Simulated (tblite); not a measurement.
# CH4BFGeO (SMILES [BH2][GeH]([F])[CH]=O): a chain of runs

Aim: the energy (IPEA1-xTB), then the energy (IPEA1-xTB), then a single-point energy (IPEA1-xTB) of CH4BFGeO. The setting varied is the electronic temperature. The job is set up through an ASE script.

The results are computed with tblite 0.8.0.

3 further runs of the same task are left out: 3 set aside as unsound or not needed.

### 1 The system as given

CH4BFGeO: 9 atoms, total charge 0, spin state singlet. SMILES: `[BH2][GeH]([F])[CH]=O`. The shape comes from GFN2-xTB, which is rough for such elements, and wasn't checked as a minimum. This is one conformer, not always the lowest.

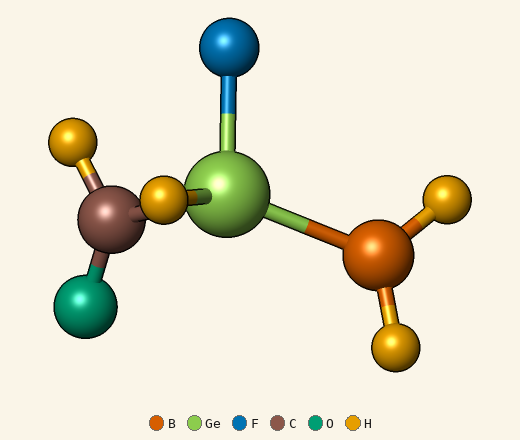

The structure, seen from a chosen angle (boron orange, germanium green, fluorine blue, carbon brown, oxygen teal, hydrogen amber).

### 2 A single-point energy at IPEA1-xTB (electronic temperature 50 K) (run 1)

Contents of run.py:

```python
"""IPEA1-xTB single point with ASE"""
import json
import numpy as np
from ase import Atom, Atoms
from tblite.ase import TBLite
from ase.units import kJ, mol as mol_
from ase.units import Debye

system = Atoms([
    Atom("B", (0.373910, 0.226290, -1.795060)),
    Atom("Ge", (0.297940, -0.520000, 0.062260)),
    Atom("F", (1.806790, -0.129780, 0.938160)),
    Atom("C", (-0.943610, 0.331980, 1.424060)),
    Atom("O", (-2.114460, 0.518900, 1.280450)),
    Atom("H", (1.197550, 1.002180, -2.070540)),
    Atom("H", (-0.448870, -0.052030, -2.569180)),
    Atom("H", (0.256240, -2.007190, 0.370180)),
    Atom("H", (-0.425480, 0.629650, 2.359680)),
])
start = system.get_positions()

system.calc = TBLite(
    method="IPEA1-xTB",
    charge=0,
    multiplicity=1,
    electronic_temperature=50,
)
print(f"Potential energy: {system.get_potential_energy() / (kJ / mol_):.6f} kJ/mol")
print(f"Dipole: {np.linalg.norm(system.get_dipole_moment()) / Debye:.4f} D")
for a, q in zip(system, system.get_charges()):
    print(f"{a.symbol}{a.index + 1} {q:+.4f}")
json.dump(dict(energy=system.get_potential_energy(), forces=system.get_forces().tolist(), dipole=system.get_dipole_moment().tolist(), charges=system.get_charges().tolist(),
               symbols=system.get_chemical_symbols(), start=start.tolist(), final=system.positions.tolist()), open("results.json", "w"))
```

The run is started by

```bash
python run.py
```

Output:

```text
------------------------------------------------------------
  cycle        total energy    energy error   density error
------------------------------------------------------------
      1     -18.26272207132  -1.8421224E+01   4.5312420E-01
      2     -18.30538938775  -4.2667316E-02   3.6683886E-01
      3     -18.46094443645  -1.5555505E-01   2.1845543E-01
      4     -18.55373732370  -9.2792887E-02   4.9382872E-02
      5     -18.56655588162  -1.2818558E-02   1.5416457E-02
      6     -18.56797820607  -1.4223244E-03   7.3074938E-03
      7     -18.56821208166  -2.3387560E-04   3.2017869E-03
      8     -18.56823899735  -2.6915689E-05   1.0571391E-03
      9     -18.56824129549  -2.2981385E-06   3.7891065E-04
     10     -18.56824183794  -5.4245108E-07   5.7276361E-05
     11     -18.56824183865  -7.1426953E-10   2.6151316E-05
     12     -18.56824184112  -2.4634268E-09   2.6761549E-06
------------------------------------------------------------

 total:                                   0.016 sec
Potential energy: -48750.912246 kJ/mol
Dipole: 1.8052 D
B1 +0.0170
Ge2 -0.1064
F3 -0.2196
C4 +0.2001
O5 -0.1748
H6 +0.0447
H7 +0.0442
H8 +0.0677
H9 +0.1271
```

Wall time 0.41 s (1 thread of Intel Xeon at 2.50GHz (Skylake/Cascade Lake), shared host); peak memory 0.11 GiB.

### 3 The energy at IPEA1-xTB (run 2)

Contents of job.py:

```python
import json
import numpy as np
from ase import Atoms
from tblite.ase import TBLite
from ase.units import Debye

molecule = Atoms(
    symbols=["B", "Ge", "F", "C", "O", "H", "H", "H", "H"],
    positions=[
        [0.373910, 0.226290, -1.795060],
        [0.297940, -0.520000, 0.062260],
        [1.806790, -0.129780, 0.938160],
        [-0.943610, 0.331980, 1.424060],
        [-2.114460, 0.518900, 1.280450],
        [1.197550, 1.002180, -2.070540],
        [-0.448870, -0.052030, -2.569180],
        [0.256240, -2.007190, 0.370180],
        [-0.425480, 0.629650, 2.359680],
    ],
)
start = molecule.get_positions()

molecule.calc = TBLite(method="IPEA1-xTB", multiplicity=1, electronic_temperature=300)
print(f"Energy: {molecule.get_potential_energy():.6f} eV")
print(f"Dipole: {np.linalg.norm(molecule.get_dipole_moment()) / Debye:.4f} D")
for a, q in zip(molecule, molecule.get_charges()):
    print(f"{a.symbol}{a.index + 1} {q:+.4f}")
json.dump(dict(energy=molecule.get_potential_energy(), forces=molecule.get_forces().tolist(), dipole=molecule.get_dipole_moment().tolist(), charges=molecule.get_charges().tolist(),
               symbols=molecule.get_chemical_symbols(), start=start.tolist(), final=molecule.positions.tolist()), open("results.json", "w"))
```

The run is started by

```bash
python job.py
```

Output:

```text
------------------------------------------------------------
  cycle        total energy    energy error   density error
------------------------------------------------------------
      1     -18.26272207132  -1.8421224E+01   4.5312420E-01
      2     -18.30538938775  -4.2667316E-02   3.6683886E-01
      3     -18.46094443645  -1.5555505E-01   2.1845543E-01
      4     -18.55373732370  -9.2792887E-02   4.9382872E-02
      5     -18.56655588162  -1.2818558E-02   1.5416457E-02
      6     -18.56797820607  -1.4223244E-03   7.3074938E-03
      7     -18.56821208166  -2.3387560E-04   3.2017869E-03
      8     -18.56823899735  -2.6915689E-05   1.0571391E-03
      9     -18.56824129549  -2.2981385E-06   3.7891065E-04
     10     -18.56824183794  -5.4245110E-07   5.7276361E-05
     11     -18.56824183865  -7.1425532E-10   2.6151316E-05
     12     -18.56824184112  -2.4634268E-09   2.6761549E-06
------------------------------------------------------------

 total:                                   0.019 sec
Energy: -505.267597 eV
Dipole: 1.8052 D
B1 +0.0170
Ge2 -0.1064
F3 -0.2196
C4 +0.2001
O5 -0.1748
H6 +0.0447
H7 +0.0442
H8 +0.0677
H9 +0.1271
```

It took 0.45 s on 1 thread of Intel Xeon at 2.50GHz (Skylake/Cascade Lake), shared host; peak memory 0.11 GiB.

### 4 The energy at IPEA1-xTB (electronic temperature 1000 K) (run 3)

Contents of job.py:

```python
import json
import numpy as np
from ase import Atoms
from tblite.ase import TBLite
from ase.units import Debye

mol = Atoms(
    symbols=["B", "Ge", "F", "C", "O", "H", "H", "H", "H"],
    positions=[
        [0.373910, 0.226290, -1.795060],
        [0.297940, -0.520000, 0.062260],
        [1.806790, -0.129780, 0.938160],
        [-0.943610, 0.331980, 1.424060],
        [-2.114460, 0.518900, 1.280450],
        [1.197550, 1.002180, -2.070540],
        [-0.448870, -0.052030, -2.569180],
        [0.256240, -2.007190, 0.370180],
        [-0.425480, 0.629650, 2.359680],
    ],
)
start = mol.get_positions()

mol.calc = TBLite(method="IPEA1-xTB", electronic_temperature=1000)
print(f"E: {mol.get_potential_energy():.6f} eV")
print(f"Dipole: {np.linalg.norm(mol.get_dipole_moment()) / Debye:.4f} D")
print("Charges:", np.round(mol.get_charges(), 4))
json.dump(dict(energy=mol.get_potential_energy(), forces=mol.get_forces().tolist(), dipole=mol.get_dipole_moment().tolist(), charges=mol.get_charges().tolist(),
               symbols=mol.get_chemical_symbols(), start=start.tolist(), final=mol.positions.tolist()), open("results.json", "w"))
```

The run is started by

```bash
python job.py
```

Output:

```text
------------------------------------------------------------
  cycle        total energy    energy error   density error
------------------------------------------------------------
      1     -18.26272207711  -1.8421224E+01   4.5312420E-01
      2     -18.30536923377  -4.2647157E-02   3.6685253E-01
      3     -18.46096112957  -1.5559190E-01   2.1845034E-01
      4     -18.55374726512  -9.2786136E-02   4.9367643E-02
      5     -18.56655523765  -1.2807973E-02   1.5419844E-02
      6     -18.56797836171  -1.4231241E-03   7.3071062E-03
      7     -18.56821212555  -2.3376384E-04   3.2019313E-03
      8     -18.56823904658  -2.6921025E-05   1.0573630E-03
      9     -18.56824134632  -2.2997394E-06   3.7889641E-04
     10     -18.56824188863  -5.4231841E-07   5.7309553E-05
     11     -18.56824188936  -7.2155970E-10   2.6150258E-05
     12     -18.56824189182  -2.4628264E-09   2.6766306E-06
------------------------------------------------------------

 total:                                   0.018 sec
E: -505.267598 eV
Dipole: 1.8052 D
Charges: [ 0.017  -0.1064 -0.2196  0.2001 -0.1748  0.0447  0.0442  0.0677  0.1271]
```

Run time: 0.47 s. Hardware: 1 thread of Intel Xeon at 2.50GHz (Skylake/Cascade Lake), shared host; peak memory 0.11 GiB.

### 5 What came out

| quantity | value |
| --- | --- |
| run 1, IPEA1-xTB: total energy | -18.56824 Eh |
| run 1, IPEA1-xTB: dipole moment | 1.81 D |
| run 1, IPEA1-xTB: largest force on an atom | 1.388 eV/Å |

**Reading.** The largest force (run 1, IPEA1-xTB) is 1.39 eV/Å: the shape isn't a stationary point for this species at this level. The largest force (run 3, IPEA1-xTB) is 1.39 eV/Å: the shape isn't a stationary point for this species at this level. The largest force (run 2, IPEA1-xTB) is 1.39 eV/Å: the shape isn't a stationary point for this species at this level. Mulliken charges (run 2, IPEA1-xTB) run from -0.22 on F3 to +0.20 on C4. Mulliken charges (run 3, IPEA1-xTB) run from -0.22 on F3 to +0.20 on C4.
